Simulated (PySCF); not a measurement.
**Geometry relaxation of C$_{3}$H$_{9}$Ga**

C$_{3}$H$_{9}$Ga, SMILES [CH3][Ga]([CH3])[CH3], computed with PBE0-D3(BJ)/def2-SVP geometry optimisation, gas phase (PySCF 2.14.0).

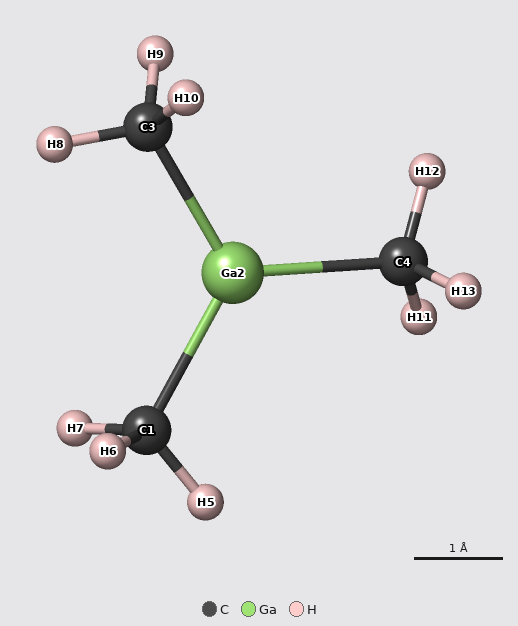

**Figure 1.** The structure as given in the input (ball-and-stick view, seen at a tilt; atoms are numbered from 1 in the order of the input). Sticks mark near contacts. Bond lengths as drawn: C–Ga 2.05 Å and C–H 1.09 Å.

**Input file**
```
{"job": {"xc": "PBE0", "basis": "def2-SVP", "d3": "d3bj", "grid": 2, "kind": "geom"}, "charge": 0, "multiplicity": 1}
C     -0.954684    -0.340593     1.775749
Ga    -0.006288     0.003607    -0.004396
C      1.575208     1.300786    -0.076383
C     -0.625983    -0.958075    -1.701150
H     -1.692994    -1.142650     1.692277
H     -0.239090    -0.616489     2.555653
H     -1.474472     0.557832     2.121826
H      1.700218     1.831879     0.871331
H      1.443290     2.044416    -0.867594
H      2.508511     0.770727    -0.288294
H     -1.715687    -1.046055    -1.732127
H     -0.299197    -0.432712    -2.602618
H     -0.218833    -1.972674    -1.744273
```

The first line tells a small driver script what to run in PySCF; the rest is the geometry in Å.

Machine: 1 CPU thread, shared host.

Launch command:
```bash
OMP_NUM_THREADS=1 python <driver script> task.json out
```

**The program's output**
```
step   0  E = -2043.85746766  max force = 0.018042
step   1  E = -2043.86024445  max force = 0.007884
step   2  E = -2043.86125985  max force = 0.003475
step   3  E = -2043.86178908  max force = 0.000359
step   4  E = -2043.86179268  max force = 0.000156
optimisation converged
```

**Trajectory as extended XYZ (Å, eV, eV/Å), 5 frames, from step=0 to step=4**
```
13
Properties=species:S:1:pos:R:3:forces:R:3 step=0 energy=-55616.19452
C    -0.9547   -0.3406    1.7757    0.4189   0.0625  -0.9278
Ga   -0.0063    0.0036   -0.0044    0.0325  -0.0248   0.0112
C     1.5752    1.3008   -0.0764   -0.8274  -0.5764   0.1402
C    -0.6260   -0.9581   -1.7011    0.2759   0.5978   0.7864
H    -1.6930   -1.1426    1.6923   -0.1552  -0.1790  -0.0703
H    -0.2391   -0.6165    2.5556    0.2445  -0.0370   0.1540
H    -1.4745    0.5578    2.1218   -0.0908   0.2871   0.0288
H     1.7002    1.8319    0.8713   -0.0058   0.0833   0.2263
H     1.4433    2.0444   -0.8676   -0.0932   0.1375  -0.2384
H     2.5085    0.7707   -0.2883    0.1987  -0.2183  -0.0776
H    -1.7157   -1.0461   -1.7321   -0.2647  -0.0123   0.0690
H    -0.2992   -0.4327   -2.6026    0.1177   0.1438  -0.1758
H    -0.2188   -1.9727   -1.7443    0.1490  -0.2642   0.0739
13
Properties=species:S:1:pos:R:3:forces:R:3 step=1 energy=-55616.27008
C    -1.3012   -0.7863    1.2550    0.0499   0.1281   0.4054
Ga   -0.0129    0.0029   -0.0002    0.0035   0.0063   0.0037
C     1.3245    1.2897    0.6436    0.2553   0.1608  -0.2847
C    -0.0382   -0.4973   -1.8995   -0.3028  -0.2972  -0.1345
H    -1.9601   -1.5901    0.9024    0.0358  -0.0154  -0.1591
H    -0.7307   -1.1572    2.1273   -0.1137  -0.0127  -0.0427
H    -1.9354    0.0328    1.6445    0.0087  -0.0867  -0.0190
H     1.2469    1.6604    1.6737   -0.1203  -0.0806   0.0667
H     1.3089    2.1570   -0.0430    0.0463  -0.0255   0.1088
H     2.3244    0.8321    0.5184   -0.0526   0.0520   0.0398
H    -1.0968   -0.6437   -2.1850    0.1265   0.0047  -0.0831
H     0.4269    0.1866   -2.6221    0.0733   0.1011   0.0971
H     0.4432   -1.4866   -2.0155   -0.0099   0.0652   0.0015
13
Properties=species:S:1:pos:R:3:forces:R:3 step=2 energy=-55616.29771
C    -1.2993   -0.7808    1.2738    0.0671   0.0860   0.1702
Ga   -0.0136    0.0036   -0.0020    0.0057   0.0043  -0.0083
C     1.3353    1.2983    0.6337    0.0879   0.0437  -0.1787
C    -0.0512   -0.5113   -1.9089   -0.1684  -0.1299   0.0087
H    -1.9467   -1.5815    0.8904    0.0297   0.0024  -0.0958
H    -0.7456   -1.1656    2.1477   -0.0384  -0.0229  -0.0105
H    -1.9448    0.0272    1.6616   -0.0161  -0.0249  -0.0149
H     1.2326    1.6453    1.6712   -0.0781  -0.0622   0.0262
H     1.3270    2.1782   -0.0324    0.0132   0.0101   0.0442
H     2.3372    0.8473    0.5211   -0.0074   0.0087   0.0282
H    -1.0995   -0.6521   -2.2225    0.0360   0.0096  -0.0450
H     0.4325    0.1870   -2.6065    0.0481   0.0565   0.0694
H     0.4357   -1.4955   -2.0275    0.0206   0.0185   0.0063
13
Properties=species:S:1:pos:R:3:forces:R:3 step=3 energy=-55616.31211
C    -1.2892   -0.7695    1.2907    0.0083   0.0019  -0.0142
Ga   -0.0145    0.0057   -0.0027   -0.0008   0.0021   0.0040
C     1.3434    1.3025    0.6106   -0.0108  -0.0103  -0.0027
C    -0.0705   -0.5259   -1.9037   -0.0021   0.0151   0.0120
H    -1.9163   -1.5629    0.8582   -0.0018   0.0029   0.0082
H    -0.7575   -1.1772    2.1655    0.0078  -0.0143   0.0093
H    -1.9538    0.0233    1.6735   -0.0184   0.0072  -0.0008
H     1.2033    1.6117    1.6568    0.0077   0.0019  -0.0029
H     1.3416    2.2013   -0.0266   -0.0069   0.0166  -0.0020
H     2.3485    0.8576    0.5169    0.0140  -0.0070   0.0099
H    -1.1055   -0.6559   -2.2557   -0.0151   0.0049  -0.0090
H     0.4419    0.1925   -2.5608    0.0019  -0.0109  -0.0078
H     0.4283   -1.5030   -2.0229    0.0162  -0.0100  -0.0039
13
Properties=species:S:1:pos:R:3:forces:R:3 step=4 energy=-55616.31221
C    -1.2894   -0.7694    1.2911    0.0061   0.0062  -0.0006
Ga   -0.0146    0.0062   -0.0027   -0.0004   0.0008  -0.0007
C     1.3439    1.3029    0.6106   -0.0005  -0.0054  -0.0073
C    -0.0708   -0.5259   -1.9042   -0.0050   0.0023   0.0080
H    -1.9163   -1.5631    0.8591   -0.0021  -0.0017   0.0011
H    -0.7574   -1.1781    2.1658   -0.0004  -0.0020  -0.0011
H    -1.9556    0.0227    1.6736   -0.0032  -0.0020  -0.0016
H     1.2047    1.6118    1.6569    0.0020   0.0012   0.0020
H     1.3411    2.2029   -0.0257   -0.0021   0.0014   0.0025
H     2.3495    0.8580    0.5175    0.0002   0.0006   0.0031
H    -1.1062   -0.6550   -2.2571    0.0010   0.0018  -0.0017
H     0.4426    0.1906   -2.5625    0.0022  -0.0031  -0.0040
H     0.4283   -1.5035   -2.0229    0.0024  -0.0002   0.0002
```

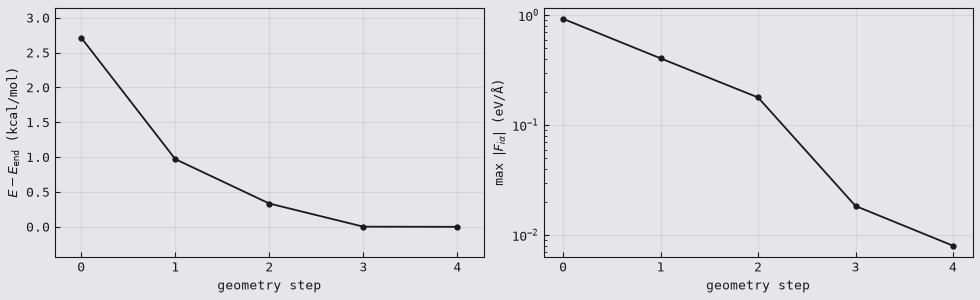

**Figure 2.** Progress of the relaxation, step by step (steps are counted from 0).

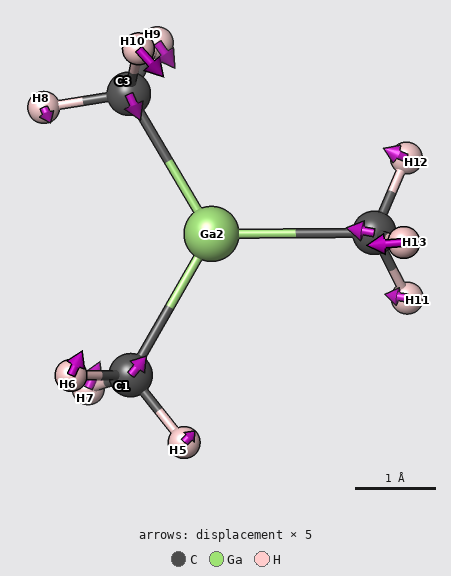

**Figure 3.** The starting structure with the displacements as pink arrows, magnified 5 times (ball-and-stick view, seen at a tilt). The two geometries are laid on each other by the best rigid fit. After 4 geometry steps the energy has fallen by 2.71 kcal/mol. The largest force component goes from 0.93 to 0.008 eV/Å. The atom that moves furthest after the best rigid fit is H10 (0.098 Å). By element the largest moves are H 0.098 Å, C 0.076 Å, Ga 0.010 Å. Among the contacts that change: C1–Ga2 2.046 → 1.975 Å, Ga2–C3 2.047 → 1.976 Å, C1–H5 1.093 → 1.100 Å. (Atoms are counted from 1 in the order of the input.)

**Key numbers**

- outcome: converged
- total energy: −2043.861793 hartree
- dipole moment: 0.03 D
- point group: C1
- wall time: 62 s
- peak memory: 0.59 GiB

Hardware: one thread of Arm Neoverse N1. The machine was shared with other jobs.
